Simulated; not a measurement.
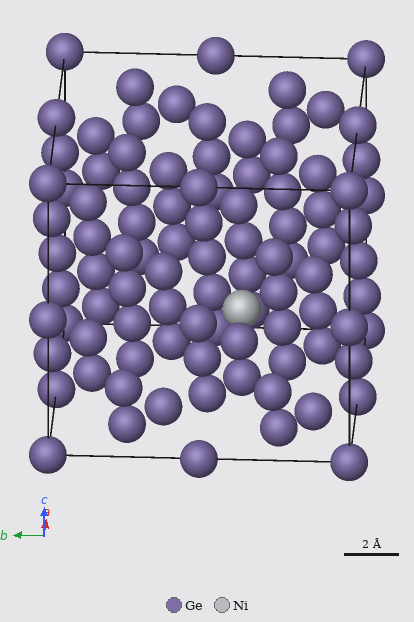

Figure 1. The structure as given in the input (spheres-only view of the cell of the calculation, seen at an oblique angle). An atom can appear more than once, as a periodic image.

# Geometry relaxation of Ge64Ni (charge +2) (part 1 of 2)

The run: geometry relaxation of Ge64Ni (defect cell, 65 atoms in the cell, total charge +2). Method and program: DFT, PBEsol, PAW, plane waves.

Output
```
Pseudopotentials: kind: paw
Functional definition: PBEsol
  exchange = pbesol_x
  correlation = pbesol_c
Crystal: 65 atoms, lattice volume = 1462.593 Å³
Basis set: ecut = 420 eV, 28425 PW (Γ), exchange–correlation on 160×160×160 points (8 copies of the dense FFT grid, shifted against one another)
Bands: 548, of which v1, the nominal top of the filled ones, is band 456 counted from 1 (455 counted from 0)
Symmetry: 1 space group operations
k-points: 1
Non-local potential: Ge, projectors of the file, l = 0: 2, l = 1: 2, l = 2: 3, l = 3: 1
Non-local potential: Ni, projectors of the file, l = 0: 3, l = 1: 2, l = 2: 3, l = 3: 1
PAW form: soft (Blöchl's): semilocal exchange-correlation on the pseudo side does not see the compensation charge
PAW frozen core: Ge, regenerated for the run's functional, and the local potential with it (the file was generated under x = pbe(κ = 0.804, μ = 0.2195149727645171), c = pbe(β = 0.06672455060314922))
PAW frozen core: Ni, regenerated for the run's functional, and the local potential with it (the file was generated under x = pbe(κ = 0.804, μ = 0.2195149727645171), c = pbe(β = 0.06672455060314922))
PAW one-centre angular grid: Ge, 590 points (default); XC on 64 Gauss nodes
PAW one-centre angular grid: Ni, 590 points (default); XC on 64 Gauss nodes
Initial density: superposition of atomic densities (neutral atoms scaled as one to the charged cell's electrons: chi_scale 0, normalization atom), corrected by the library's trained network
Initial wavefunctions: pseudopotential atomic-orbital guess
Functional: x = pbesol(κ = 0.804, μ = 0.12345679012345678), c = pbesol(β = 0.046)
SCF iter   1: F=—  HF=-278043.577669 eV  |F-HF|=—  |Δ(HF+E_count)|=         —  Δρ=1.60e-2  dr2=3.90e0  ethr=1.77e-3  ⟨swp⟩=6.0  Hψ=1895  notcnv=0
preconditioner: auto → LDOS  [insulator: Δε(μ)=0.035 eV  Ē_g=22.418 eV  σ=0.010 eV  W_gap=0.70  n_scr=388 (ndim 8)  ℏωp=29.2 eV  f_vac=0.080  D(μ)=51.17/eV (n_scr^D=388)  ε∞_Penn≈2.7  β→1.0]
SCF iter   2: F=—  HF=-278043.245278 eV  |F-HF|=—  |Δ(HF+E_count)|=   3.32e-1  Δρ=7.67e-3  dr2=7.80e-1  ethr=4.27e-4  ⟨swp⟩=2.0  Hψ=1093  notcnv=0  defer=86
SCF iter   3: F=—  HF=-278043.238005 eV  |F-HF|=—  |Δ(HF+E_count)|=   7.27e-3  Δρ=8.88e-3  dr2=1.17e0  ethr=8.55e-5  ⟨swp⟩=2.0  Hψ=924  notcnv=0  defer=86
SCF iter   4: F=—  HF=-278043.112642 eV  |F-HF|=—  |Δ(HF+E_count)|=   1.25e-1  Δρ=3.81e-3  dr2=2.79e-1  ethr=8.55e-5  ⟨swp⟩=2.0  Hψ=924  notcnv=0  defer=86
SCF iter   5: F=—  HF=-278043.103681 eV  |F-HF|=—  |Δ(HF+E_count)|=   8.96e-3  Δρ=1.77e-3  dr2=3.52e-2  ethr=3.06e-5  ⟨swp⟩=2.0  Hψ=1090  notcnv=0  defer=86
SCF iter   6: F=—  HF=-278043.102335 eV  |F-HF|=—  |Δ(HF+E_count)|=   1.35e-3  Δρ=5.09e-4  dr2=3.26e-3  ethr=3.86e-6  ⟨swp⟩=2.0  Hψ=924  notcnv=0  defer=86
SCF iter   7: F=—  HF=-278043.103204 eV  |F-HF|=—  |Δ(HF+E_count)|=   8.70e-4  Δρ=2.56e-4  dr2=2.18e-3  ethr=3.57e-7  ⟨swp⟩=2.0  Hψ=924  notcnv=0  defer=86
SCF iter   8: F=—  HF=-278043.103114 eV  |F-HF|=—  |Δ(HF+E_count)|=   9.05e-5  Δρ=7.95e-5  dr2=5.33e-4  ethr=2.39e-7  ⟨swp⟩=2.0  Hψ=482  notcnv=0  defer=86
SCF iter   9: F=—  HF=-278043.103080 eV  |F-HF|=—  |Δ(HF+E_count)|=   3.36e-5  Δρ=8.57e-5  dr2=3.04e-4  ethr=5.85e-8  ⟨swp⟩=2.0  Hψ=489  notcnv=0  defer=86
SCF iter  10: F=—  HF=-278043.103053 eV  |F-HF|=—  |Δ(HF+E_count)|=   2.69e-5  Δρ=1.12e-4  dr2=2.13e-4  ethr=3.34e-8  ⟨swp⟩=2.0  Hψ=523  notcnv=0  defer=86
SCF iter  11: F=-278043.103012 eV  HF=-278043.103027 eV  |F-HF|=1.52e-5  |Δ(HF+E_count)|=   2.61e-5  Δρ=2.07e-5  dr2=1.70e-5  ethr=2.47e-9  ⟨swp⟩=9.0  Hψ=3036  notcnv=0
SCF 1 converged in 11 iterations: F = -278043.103012 eV  dr2 = 1.70e-5
  greatest PAW one-centre occupation: 1.002 electrons in one spin orbital (limit 2), on the Ni atom at site 64 (counted from 0), in its partial waves of l = 1
relax step   1: F+E_penalty+E_count = -278043.10301214 eV  Δ(F+E_penalty+E_count) = +0.000e0 eV  max|allowed force component| = 7.309e-1 eV/Å  Δτ_max = 0.0000 Å  (11 SCF iters, dr2 threshold 2.25e-5 eV, accepted)
Initial density: handed on by an earlier stage of this run
Initial wavefunctions: those handed on with the density
iter 1 solved again at ethr=1.18e-5 eV; its pass at ethr=3.10e-3 eV (dr2=1.07e-1 eV) is discarded
SCF iter   1: F=—  HF=-278043.511386 eV  |F-HF|=—  |Δ(HF+E_count)|=         —  Δρ=3.79e-3  dr2=1.12e-1  ethr=1.18e-5  ⟨swp⟩=2.0  Hψ=1552  notcnv=0  defer=86
preconditioner: auto → LDOS  [insulator: Δε(μ)=0.034 eV  Ē_g=22.195 eV  σ=0.010 eV  W_gap=0.69  n_scr=388 (ndim 8)  ℏωp=29.2 eV  f_vac=0.067  D(μ)=52.68/eV (n_scr^D=436)  ε∞_Penn≈2.7  β→1.0]
SCF iter   2: F=—  HF=-278043.502218 eV  |F-HF|=—  |Δ(HF+E_count)|=   9.17e-3  Δρ=1.27e-3  dr2=3.25e-2  ethr=1.18e-5  ⟨swp⟩=4.0  Hψ=929  notcnv=0  defer=86
SCF iter   3: F=—  HF=-278043.498225 eV  |F-HF|=—  |Δ(HF+E_count)|=   3.99e-3  Δρ=6.16e-4  dr2=1.38e-2  ethr=3.57e-6  ⟨swp⟩=3.0  Hψ=924  notcnv=0  defer=86
SCF iter   4: F=—  HF=-278043.496904 eV  |F-HF|=—  |Δ(HF+E_count)|=   1.32e-3  Δρ=6.10e-4  dr2=9.42e-3  ethr=1.51e-6  ⟨swp⟩=2.0  Hψ=554  notcnv=0  defer=86
SCF iter   5: F=—  HF=-278043.496309 eV  |F-HF|=—  |Δ(HF+E_count)|=   5.96e-4  Δρ=3.28e-4  dr2=3.23e-3  ethr=1.03e-6  ⟨swp⟩=2.0  Hψ=512  notcnv=0  defer=86
SCF iter   6: F=—  HF=-278043.496151 eV  |F-HF|=—  |Δ(HF+E_count)|=   1.58e-4  Δρ=4.49e-4  dr2=2.79e-3  ethr=3.54e-7  ⟨swp⟩=2.0  Hψ=919  notcnv=0  defer=86
relax step   2: F+E_penalty+E_count = -278043.49595692 eV  Δ(F+E_penalty+E_count) = -3.929e-1 eV  max|allowed force component| = 1.962e-1 eV/Å  Δτ_max = 0.0676 Å  (11 SCF iters, dr2 threshold 3.34e-5 eV, accepted)
preconditioner: auto → Resta (q_TF=auto, 2.522 Å⁻¹)  ε∞=2.7  [insulator: Δε(μ)=0.104 eV  Ē_g=22.191 eV  σ=0.010 eV  W_gap=0.99  n_scr=388 (ndim 8)  ℏωp=29.2 eV  f_vac=0.067  D(μ)=2.15/eV (n_scr^D=0)  ε∞_Penn≈2.7]
preconditioner: auto → LDOS  [insulator: Δε(μ)=0.086 eV  Ē_g=22.191 eV  σ=0.010 eV  W_gap=0.97  n_scr=388 (ndim 8)  ℏωp=29.2 eV  f_vac=0.067  D(μ)=5.38/eV (n_scr^D=18)  ε∞_Penn≈2.7  β→1.0]
relax step   3: F+E_penalty+E_count = -278043.53216008 eV  Δ(F+E_penalty+E_count) = -3.620e-2 eV  max|allowed force component| = 2.802e-1 eV/Å  Δτ_max = 0.1005 Å  (8 SCF iters, dr2 threshold 2.40e-6 eV, accepted)
preconditioner: auto → Resta (q_TF=auto, 2.522 Å⁻¹)  ε∞=2.7  [insulator: Δε(μ)=0.127 eV  Ē_g=22.188 eV  σ=0.010 eV  W_gap=1.00  n_scr=388 (ndim 8)  ℏωp=29.2 eV  f_vac=0.067  D(μ)=0.69/eV (n_scr^D=0)  ε∞_Penn≈2.7]
relax step   4: F+E_penalty+E_count = -278043.58496092 eV  Δ(F+E_penalty+E_count) = -5.280e-2 eV  max|allowed force component| = 2.444e-1 eV/Å  Δτ_max = 0.1627 Å  (10 SCF iters, dr2 threshold 5.65e-6 eV, accepted)
preconditioner: auto → Resta (q_TF=auto, 2.522 Å⁻¹)  ε∞=2.7  [insulator: Δε(μ)=0.136 eV  Ē_g=22.191 eV  σ=0.010 eV  W_gap=1.00  n_scr=388 (ndim 8)  ℏωp=29.2 eV  f_vac=0.066  D(μ)=0.43/eV (n_scr^D=0)  ε∞_Penn≈2.7]
relax step   5: F+E_penalty+E_count = -278043.65279631 eV  Δ(F+E_penalty+E_count) = -6.784e-2 eV  max|allowed force component| = 4.132e-1 eV/Å  Δτ_max = 0.1950 Å  (8 SCF iters, dr2 threshold 4.54e-5 eV, accepted)
preconditioner: auto → Resta (q_TF=auto, 2.522 Å⁻¹)  ε∞=2.7  [insulator: Δε(μ)=0.158 eV  Ē_g=22.190 eV  σ=0.010 eV  W_gap=1.00  n_scr=388 (ndim 8)  ℏωp=29.2 eV  f_vac=0.066  D(μ)=0.15/eV (n_scr^D=0)  ε∞_Penn≈2.7]
relax step   6: F+E_penalty+E_count = -278043.72657087 eV  Δ(F+E_penalty+E_count) = -7.377e-2 eV  max|allowed force component| = 3.272e-1 eV/Å  Δτ_max = 0.1906 Å  (7 SCF iters, dr2 threshold 1.00e-4 eV, accepted)
preconditioner: auto → Resta (q_TF=auto, 2.522 Å⁻¹)  ε∞=2.7  [insulator: Δε(μ)=0.164 eV  Ē_g=22.191 eV  σ=0.010 eV  W_gap=1.00  n_scr=388 (ndim 8)  ℏωp=29.2 eV  f_vac=0.066  D(μ)=0.11/eV (n_scr^D=0)  ε∞_Penn≈2.7]
relax step   7: F+E_penalty+E_count = -278043.80846216 eV  Δ(F+E_penalty+E_count) = -8.189e-2 eV  max|allowed force component| = 2.792e-1 eV/Å  Δτ_max = 0.1903 Å  (7 SCF iters, dr2 threshold 6.72e-5 eV, accepted)
preconditioner: auto → Resta (q_TF=auto, 2.522 Å⁻¹)  ε∞=2.7  [insulator: Δε(μ)=0.152 eV  Ē_g=22.192 eV  σ=0.010 eV  W_gap=1.00  n_scr=388 (ndim 8)  ℏωp=29.2 eV  f_vac=0.066  D(μ)=0.20/eV (n_scr^D=0)  ε∞_Penn≈2.7]
relax step   8: F+E_penalty+E_count = -278043.89117265 eV  Δ(F+E_penalty+E_count) = -8.271e-2 eV  max|allowed force component| = 1.240e-1 eV/Å  Δτ_max = 0.1953 Å  (7 SCF iters, dr2 threshold 4.89e-5 eV, accepted)
preconditioner: auto → Resta (q_TF=auto, 2.522 Å⁻¹)  ε∞=2.7  [insulator: Δε(μ)=0.178 eV  Ē_g=22.194 eV  σ=0.010 eV  W_gap=1.00  n_scr=388 (ndim 8)  ℏωp=29.2 eV  f_vac=0.065  D(μ)=0.06/eV (n_scr^D=0)  ε∞_Penn≈2.7]
relax step   9: F+E_penalty+E_count = -278043.93260048 eV  Δ(F+E_penalty+E_count) = -4.143e-2 eV  max|allowed force component| = 1.509e-1 eV/Å  Δτ_max = 0.2000 Å  (9 SCF iters, dr2 threshold 3.03e-6 eV, accepted)
preconditioner: auto → Resta (q_TF=auto, 2.522 Å⁻¹)  ε∞=2.7  [insulator: Δε(μ)=0.134 eV  Ē_g=22.193 eV  σ=0.010 eV  W_gap=1.00  n_scr=388 (ndim 8)  ℏωp=29.2 eV  f_vac=0.066  D(μ)=0.48/eV (n_scr^D=0)  ε∞_Penn≈2.7]
relax step  10: F+E_penalty+E_count = -278043.93693972 eV  Δ(F+E_penalty+E_count) = -4.339e-3 eV  max|allowed force component| = 8.342e-2 eV/Å  Δτ_max = 0.0995 Å  (7 SCF iters, dr2 threshold 4.49e-6 eV, accepted)
preconditioner: auto → Resta (q_TF=auto, 2.522 Å⁻¹)  ε∞=2.7  [insulator: Δε(μ)=0.194 eV  Ē_g=22.194 eV  σ=0.010 eV  W_gap=1.00  n_scr=388 (ndim 8)  ℏωp=29.2 eV  f_vac=0.065  D(μ)=0.02/eV (n_scr^D=0)  ε∞_Penn≈2.7]
relax step  11: F+E_penalty+E_count = -278043.92976731 eV  Δ(F+E_penalty+E_count) = +7.172e-3 eV  max|allowed force component| = 2.906e-1 eV/Å  Δτ_max = 0.0462 Å  (7 SCF iters, dr2 threshold 2.13e-6 eV, rejected (line search))
SCF iter   1: F=—  HF=-278043.949981 eV  |F-HF|=—  |Δ(HF+E_count)|=         —  Δρ=2.03e-3  dr2=3.89e-2  ethr=1.96e-5  ⟨swp⟩=3.0  Hψ=1116  notcnv=0  defer=86
preconditioner: auto → Resta (q_TF=auto, 2.522 Å⁻¹)  ε∞=2.7  [insulator: Δε(μ)=0.167 eV  Ē_g=22.194 eV  σ=0.010 eV  W_gap=1.00  n_scr=388 (ndim 8)  ℏωp=29.2 eV  f_vac=0.065  D(μ)=0.10/eV (n_scr^D=0)  ε∞_Penn≈2.7]
SCF iter   2: F=—  HF=-278043.948781 eV  |F-HF|=—  |Δ(HF+E_count)|=   1.20e-3  Δρ=2.90e-3  dr2=1.11e-1  ethr=4.27e-6  ⟨swp⟩=3.0  Hψ=1094  notcnv=0  defer=86  recentre
SCF iter   3: F=—  HF=-278043.948914 eV  |F-HF|=—  |Δ(HF+E_count)|=   1.34e-4  Δρ=2.34e-3  dr2=6.74e-2  ethr=4.27e-6  ⟨swp⟩=3.0  Hψ=936  notcnv=0  defer=86
SCF iter   4: F=—  HF=-278043.945147 eV  |F-HF|=—  |Δ(HF+E_count)|=   3.77e-3  Δρ=5.98e-4  dr2=1.74e-3  ethr=4.27e-6  ⟨swp⟩=3.0  Hψ=925  notcnv=0  defer=86
SCF iter   5: F=—  HF=-278043.941369 eV  |F-HF|=—  |Δ(HF+E_count)|=   3.78e-3  Δρ=1.24e-4  dr2=1.54e-4  ethr=1.91e-7  ⟨swp⟩=3.0  Hψ=1091  notcnv=0  defer=86
SCF iter   6: F=—  HF=-278043.941430 eV  |F-HF|=—  |Δ(HF+E_count)|=   6.05e-5  Δρ=3.65e-5  dr2=1.72e-5  ethr=1.69e-8  ⟨swp⟩=2.0  Hψ=919  notcnv=0  defer=86
SCF iter   7: F=—  HF=-278043.943315 eV  |F-HF|=—  |Δ(HF+E_count)|=   1.89e-3  Δρ=1.43e-5  dr2=3.00e-6  ethr=1.89e-9  ⟨swp⟩=2.0  Hψ=918  notcnv=0  defer=86
SCF iter   8: F=—  HF=-278043.943315 eV  |F-HF|=—  |Δ(HF+E_count)|=   2.25e-7  Δρ=3.91e-6  dr2=3.14e-7  ethr=3.29e-10  ⟨swp⟩=2.0  Hψ=919  notcnv=0  defer=86
SCF iter   9: F=-278043.943315 eV  HF=-278043.943315 eV  |F-HF|=2.97e-9  |Δ(HF+E_count)|=   6.81e-9  Δρ=1.41e-6  dr2=3.45e-8  ethr=1.10e-11  ⟨swp⟩=10.0  Hψ=2584  notcnv=0
SCF 12 converged in 9 iterations: F = -278043.943315 eV  dr2 = 3.45e-8
relax step  12: F+E_penalty+E_count = -278043.94331476 eV  Δ(F+E_penalty+E_count) = -6.375e-3 eV  max|allowed force component| = 3.630e-2 eV/Å  Δτ_max = 0.0218 Å  (9 SCF iters, accepted)
SCF iter   1: F=—  HF=-278043.941954 eV  |F-HF|=—  |Δ(HF+E_count)|=         —  Δρ=3.38e-4  dr2=8.42e-4  ethr=2.30e-6  ⟨swp⟩=3.0  Hψ=1104  notcnv=0  defer=86
preconditioner: auto → Resta (q_TF=auto, 2.522 Å⁻¹)  ε∞=2.7  [insulator: Δε(μ)=0.167 eV  Ē_g=22.192 eV  σ=0.010 eV  W_gap=1.00  n_scr=388 (ndim 8)  ℏωp=29.2 eV  f_vac=0.065  D(μ)=0.09/eV (n_scr^D=0)  ε∞_Penn≈2.7]
SCF iter   2: F=—  HF=-278043.941804 eV  |F-HF|=—  |Δ(HF+E_count)|=   1.50e-4  Δρ=2.01e-4  dr2=3.44e-4  ethr=9.23e-8  ⟨swp⟩=2.0  Hψ=1086  notcnv=0  defer=86
SCF iter   3: F=—  HF=-278043.941996 eV  |F-HF|=—  |Δ(HF+E_count)|=   1.92e-4  Δρ=5.37e-4  dr2=3.91e-3  ethr=3.77e-8  ⟨swp⟩=3.0  Hψ=926  notcnv=0  defer=86  recentre
SCF iter   4: F=—  HF=-278043.941769 eV  |F-HF|=—  |Δ(HF+E_count)|=   2.27e-4  Δρ=7.67e-5  dr2=6.54e-5  ethr=3.77e-8  ⟨swp⟩=3.0  Hψ=927  notcnv=0  defer=86
SCF iter   5: F=—  HF=-278043.943676 eV  |F-HF|=—  |Δ(HF+E_count)|=   1.91e-3  Δρ=1.61e-5  dr2=2.81e-6  ethr=7.17e-9  ⟨swp⟩=2.0  Hψ=918  notcnv=0  defer=86
SCF iter   6: F=—  HF=-278043.943676 eV  |F-HF|=—  |Δ(HF+E_count)|=   5.75e-8  Δρ=4.14e-6  dr2=2.60e-7  ethr=3.08e-10  ⟨swp⟩=2.0  Hψ=918  notcnv=0  defer=86
SCF iter   7: F=-278043.943676 eV  HF=-278043.943676 eV  |F-HF|=1.25e-8  |Δ(HF+E_count)|=   1.62e-8  Δρ=1.39e-6  dr2=3.14e-8  ethr=1.10e-11  ⟨swp⟩=9.0  Hψ=2507  notcnv=0
SCF 13 converged in 7 iterations: F = -278043.943676 eV  dr2 = 3.14e-8
relax step  13: F+E_penalty+E_count = -278043.94367579 eV  Δ(F+E_penalty+E_count) = -3.610e-4 eV  max|allowed force component| = 5.143e-3 eV/Å  Δτ_max = 0.0068 Å  (7 SCF iters, accepted)
```

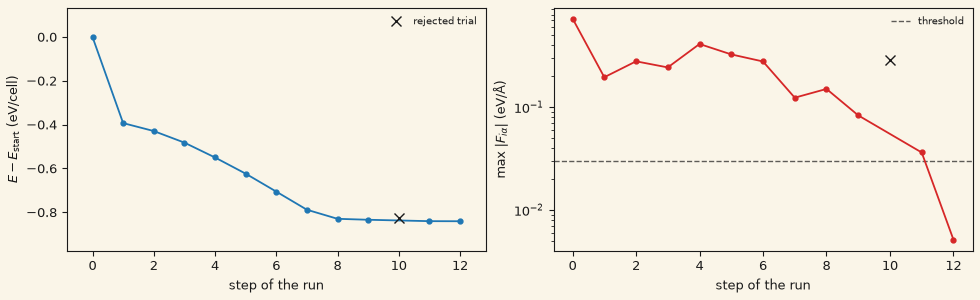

Figure 2. Progress of the relaxation, step by step (the first geometry is step 0 here and step 1 in the log).

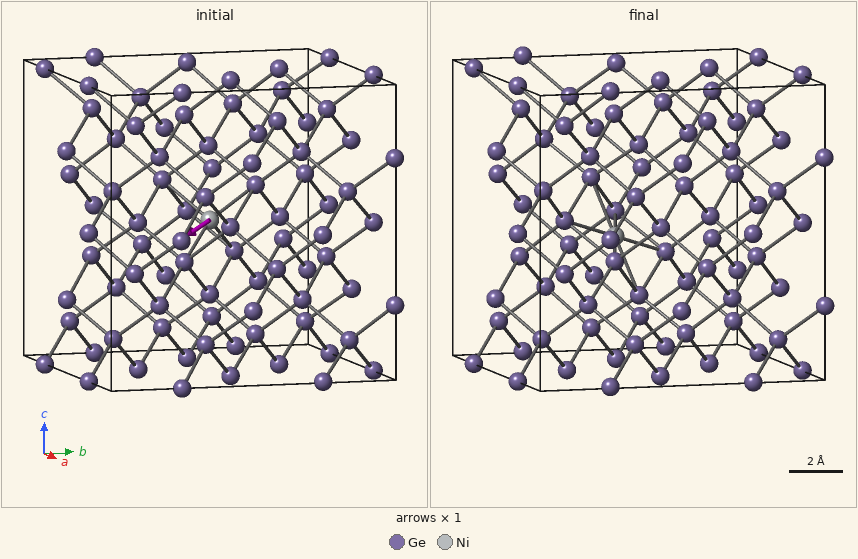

Figure 3. Before (left) and after (right) the relaxation, at one scale (ball-and-stick view of the cell of the calculation (origin shifted), seen slightly off an axis). The pink arrows give the displacements, at true length. The largest move is that of Ni65, 1.22 Å. Largest moves by element: Ni 1.22 Å, Ge 0.12 Å. The cell stays as it was. Distances before and after: Ge8–Ni65 2.466 → 3.666 Å, Ge57–Ni65 2.823 → 2.373 Å, Ge41–Ni65 2.868 → 2.433 Å, Ge25–Ni65 2.853 → 2.434 Å. Bonds break: Ge8–Ni65 (2.47 → 3.67 Å). Among the angles that change: Ge11–Ge35–Ni65 179.5° → 146.6°, Ge13–Ge53–Ni65 178.8° → 146.1°, Ge61–Ge53–Ni65 70.2° → 101.4°. Over 12 geometry steps the energy falls by 0.841 eV per cell of the calculation. Largest force component: 0.73 eV/Å at the start, 0.0051 eV/Å at the end. The line search rejected the trial step at point 10 (counted from 0) and went back. (Atoms are counted from 1 in the order of the input.)

```
SCF converged after 7 iterations
Free energy (F): -278043.943676 eV
Harris-Foulkes:  -278043.943676 eV  (|F-HF|=1.25e-8)
Internal energy: -278043.943589 eV  (E = F + TS)
E sigma→0 (E₀):  -278043.943632 eV
Entropy (-TS):   -0.000087 eV (-0.001 meV/atom)
Fermi energy:    8.318615 eV
--- Per-component energies (eV) ---
  E_band       = -10128.372728
  E_kinetic    = 7401.116385
  E_local      = -164273.389407  (includes V_loc(G=0)·N_el)
  E_nonlocal   = 27528.253913
  E_hartree    = 72014.998279
  E_xc         = -4861.879180
  E_vxc        = -4225.520263  (∫ρ·V_xc dr)
  E_paw        = -128265.817834  (= ΣΔE_a)
  E_vpaw       = -20588.856316  (= ΣTr[D̂ρ^β])
  E_aug_tail   = 0.025028  (compensation charges beyond the density's cutoff)
  E_ewald      = -87646.195980
  E_core_change = 58.945207  (= ΣΔE_core)
  E_smearing   = -0.000087  (= −TS)
  E_closure    = 0.000000  (closes the sum)
  E_deformation_potential = 28.452412  (in the stress; not in F)
  Σ components = -278043.943676   (vs F -278043.943676, Δ=0.00e0)
```

Run time: the PBEsol relaxation behind this (65 atoms in its input) took 25 s of wall time on one NVIDIA H100 GPU, with 4 threads of AMD EPYC 7R13. Launch command: `dft run in.yaml --threads 4 --pin off --max-ram 42750MiB --runs-dir r --events-out ev --progress --plain --backend cuda --devices 0, --max-vram 37GiB`. The host was shared, so the time is rough. The program was a development build.
